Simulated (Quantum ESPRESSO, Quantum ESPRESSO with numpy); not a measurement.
## Ba2SeS (invented, started as alpha-NaFeO2): Seebeck coefficient, 900 K against p-type doping, fitted and tested on a withheld row

System: Ba2SeS (invented, started as alpha-NaFeO2), 1 S, 1 Se and 2 Ba in the cell, space group R-3m. Cell as run: a = 8.014, b = 8.014, c = 8.014 Å, angles 33.5, 33.5, 33.5°, 4 atoms. From the study “Band extrema and thermoelectric coefficients of Ba2SeS (invented, started as alpha-NaFeO2)”.

Method: DFT PBE, scalar-relativistic, plane waves, SG15 norm-conserving pseudopotentials (Quantum ESPRESSO 7.5). Settings shared by all rows: cutoff 60 Ry. At 300 K and 1e18 cm⁻³ the holes give a Lorenz number of 2.38e-8 V²/K², against 1.86e-8 for one parabolic band: non-parabolic or further bands raise it, and so does an edge that the interpolation resolves poorly, so the value is rough. Semilocal functionals usually give gaps that are too small, and light masses that are too light along with them. Spin–orbit coupling is left out, which can shift and split bands of the heavier elements. The structure was built on a prototype and is not known to exist; its stability against other structures was not tested.

Mean of the diagonal.

Computed values, one withheld:

| p-type doping (cm⁻³) | Seebeck coefficient, 900 K (μV/K) |
| --- | --- |
| 1.000e17 | 1010.3 |
| 1.000e18 | 812.1 |
| 3.000e18 | ? |
| 1.000e19 | 613.8 |
| 3.000e19 | 519.5 |
| 1.000e20 | 416.7 |
| 3.000e20 | 324.6 |
| 1.000e21 | 227.7 |

**Question.** What Seebeck coefficient, 900 K should the row at p-type doping = 3.000e18 cm⁻³ hold? Fit a suitable law to the other rows.

**Law.** For a non-degenerate semiconductor the Seebeck coefficient moves by (k/e) ln 10 = 198 μV/K for each decade of carriers, a straight line in log10 n. Only rows with |S| over 200 μV/K (a picked bound, near the onset of degeneracy) and past any maximum of |S| are used. In symbols, S = c0 + c1 log10 n, with Seebeck coefficient, 900 K in μV/K.

**Fit.** Least squares on 7 rows: the means are 19.2791 for log10 n and 560.671 for the value; the sums about the means are Sxx = 11.8636 and Sxy = -2328.92. So c1 = Sxy/Sxx = -196.308 and c0 = 560.671 − c1 × 19.2791 = 4345.31.

| p-type doping (cm⁻³) | log10 n | computed | fit | computed − fit |
| --- | --- | --- | --- | --- |
| 1.000e17 | 17 | 1010.3 | 1008.07 | 2.23 |
| 1.000e18 | 18 | 812.1 | 811.77 | 0.33 |
| 1.000e19 | 19 | 613.8 | 615.46 | -1.66 |
| 3.000e19 | 19.477 | 519.5 | 521.82 | -2.32 |
| 1.000e20 | 20 | 416.7 | 419.15 | -2.45 |
| 3.000e20 | 20.477 | 324.6 | 325.51 | -0.91 |
| 1.000e21 | 21 | 227.7 | 222.84 | 4.86 |

The slope is -196 μV/K a decade, 99 % of the non-degenerate 198.

**Prediction.** At p-type doping = 3.000e18 cm⁻³, log10 n = 18.477, so the law predicts 718.13 μV/K. The computed value is 717.5 μV/K, 0.63 below the prediction (0.1 % of it). The row lies between fitted rows, so this is an interpolation. The miss is smaller than the rms residual of the fit, 2.50.

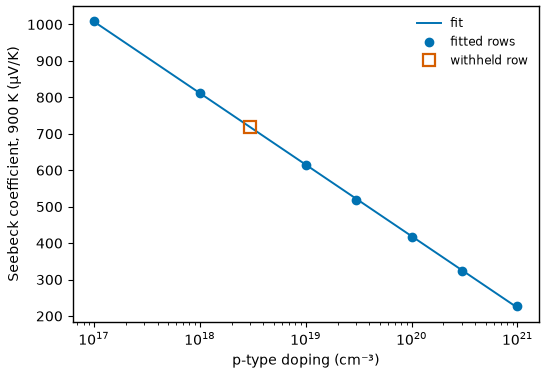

The rows, the fitted law and the withheld row.

Wall times in the study that this comes from, which may hold more runs than are used here (Quantum ESPRESSO's pw.x, PBE, Ba2SeS, 4 atoms, cutoff 60 Ry), all on 4 MPI ranks of AMD EPYC 9R14 (Zen 4), shared host:

| run | k-mesh | dense mesh | runs | wall time |
| --- | --- | --- | --- | --- |
| SCF | 6×6×6 | – | 2 | 40 to 62 s each |
| cell relaxation | 6×6×6 | – | 1 | 6.4 min |
| states at fixed density | 12×12×12 | 12×12×12 | 1 | 6.3 min |
| bands at fixed density | – | – | 2 | 1.9 to 5.4 min each |

Each time is that of one step. Some steps read the files of earlier runs, which need not all be listed here.

[Hosts, paths, dates, database ids (printed as entryN), source tags and the programs' standing remarks are cut or masked in the printed files.]
